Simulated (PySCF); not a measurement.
# Run report: CH8B2OSi, excited-state calculation

CH8B2OSi, SMILES BOBC[SiH3], computed with TDDFT PBE0/def2-SVPD, vertical, gas phase, core orbitals frozen in the response (PySCF 2.14.0).

The geometry comes from this level: GFN2-xTB.

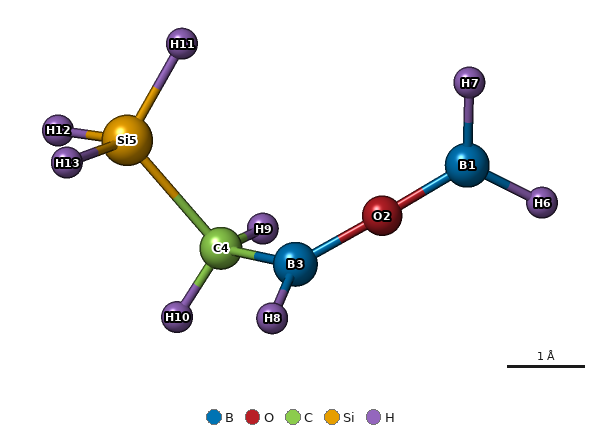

*The structure as given in the input (ball-and-stick view, seen at a tilt; atoms are numbered from 1 in the order of the input).*

### Input
```
{"job": {"kind": "uv", "xc": "PBE0", "basis": "def2-SVPD", "nstates": 6, "ntriplets": 2}, "charge": 0, "multiplicity": 1}
B      2.486039     0.824195     0.501405
O      1.518817    -0.037506     0.487094
B      0.522207    -0.875801     0.430993
C     -0.554579    -0.778214    -0.723448
Si    -1.999946     0.343839    -0.196684
H      3.508281     0.564164    -0.030756
H      2.339320     1.857926     1.054721
H      0.418445    -1.687434     1.285192
H     -0.126786    -0.359105    -1.634876
H     -0.960615    -1.756519    -0.976801
H     -1.526334     1.708774     0.050304
H     -2.989250     0.370693    -1.280550
H     -2.639986    -0.174525     1.015678
```

The first line tells a small driver script what to run in PySCF; the rest is the geometry in Å.

Hardware: 1 CPU thread, shared host.

Launch command:
```bash
OMP_NUM_THREADS=1 python <driver script> task.json out
```

### What the program printed
```
coarse grid: 10928 points
cycle   1  E = -456.7213247214  dE =  3.035e-01  |g| = 5.911e-01  |ddm| = 4.506e+00
cycle   2  E = -456.6199353447  dE =  1.014e-01  |g| = 9.324e-01  |ddm| = 1.314e+00
cycle   3  E = -456.7914823609  dE = -1.715e-01  |g| = 8.852e-02  |ddm| = 7.734e-01
cycle   4  E = -456.7928592914  dE = -1.377e-03  |g| = 3.776e-02  |ddm| = 1.322e-01
cycle   5  E = -456.7932227374  dE = -3.634e-04  |g| = 5.420e-03  |ddm| = 4.994e-02
cycle   6  E = -456.7932318494  dE = -9.112e-06  |g| = 1.344e-03  |ddm| = 1.257e-02
final grid: 99736 points
cycle   7  E = -456.8613816014  dE = -3.145e-05  |g| = 9.153e-03  |ddm| = 8.091e-02
cycle   8  E = -456.8613607809  dE =  2.082e-05  |g| = 1.401e-02  |ddm| = 2.151e-02
cycle   9  E = -456.8613996369  dE = -3.886e-05  |g| = 9.637e-04  |ddm| = 1.182e-02
cycle  10  E = -456.8613998856  dE = -2.487e-07  |g| = 2.584e-04  |ddm| = 1.828e-03
cycle  11  E = -456.8613998992  dE = -1.364e-08  |g| = 7.031e-05  |ddm| = 4.084e-04
cycle  12  E = -456.8613999006  dE = -1.354e-09  |g| = 1.585e-05  |ddm| = 1.320e-04
cycle  13  E = -456.8613999006  dE = -6.230e-11  |g| = 3.430e-06  |ddm| = 3.141e-05
```

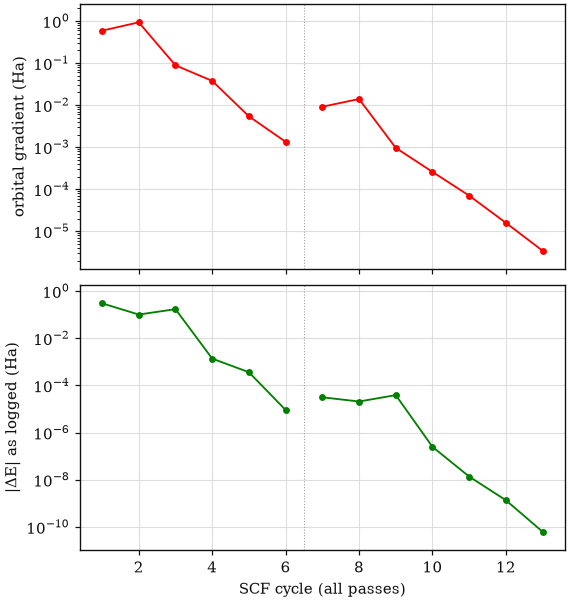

*Convergence of the self-consistent field: orbital gradient and size of the energy change against the SCF cycle. The dotted line marks the change from a coarse to the final integration grid.*

The first 6 cycles use a coarse grid, the final grid takes over at cycle 7, and the field converges after 13 cycles in all.

```
converged SCF energy = -456.8613999006

Static polarisability (au): isotropic 74.131, principal 62.324 69.041 91.028

Singlet excitations
state   eV       nm        f      main configurations
  1   6.0719    204.2   0.00308   H-1->L 0.50, H->L 0.42
  2   6.3940    193.9   0.03252   H->L+1 0.67, H-1->L+1 0.21
  3   6.9430    178.6   0.05746   H->L 0.45, H-1->L 0.41, H->L+1 0.11
  4   7.1501    173.4   0.35552   H-1->L+1 0.67, H->L+1 0.19, H->L 0.10
  5   7.7057    160.9   0.02706   H->L+2 0.95
  6   7.9020    156.9   0.01878   H-2->L+1 0.57, H-3->L+1 0.28, H-2->L 0.09

Triplet excitations (Tamm-Dancoff, eV): 5.4705 5.8284
```

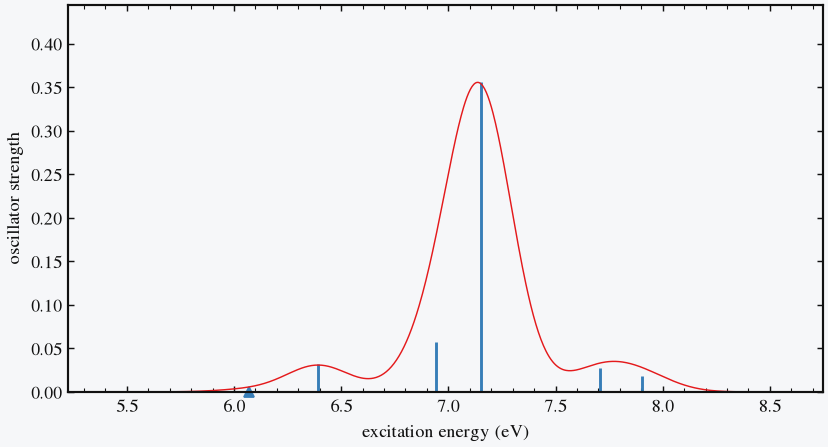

*Computed excitations as sticks (degenerate states added up, dark ones marked on the axis), with a Gaussian envelope of 0.35 eV full width at half maximum, scaled to the tallest.*

Of the 6 states the lowest lies at 6.07 eV (f = 0.003); the strongest line is at 7.15 eV, or 173 nm (f = 0.356).

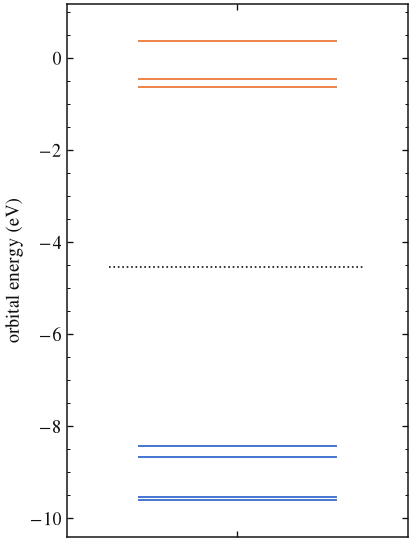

*Orbital energies near the frontier; the dotted line parts filled from empty levels, and levels within 0.02 eV of each other stand side by side.*

Highest filled −8.42 eV, lowest empty −0.64 eV, 7.78 eV apart.

### Results in brief

- outcome: converged
- total energy: −456.861400 hartree
- HOMO: −8.42 eV
- LUMO: −0.64 eV
- dipole moment: 0.71 D
- mean polarisability: 74.13 a.u.
- lowest singlet excitation: 6.07 eV
- wall time: 17 s
- peak memory: 0.72 GiB

Hardware used: one thread of Arm Neoverse V1. The machine was shared with other jobs.
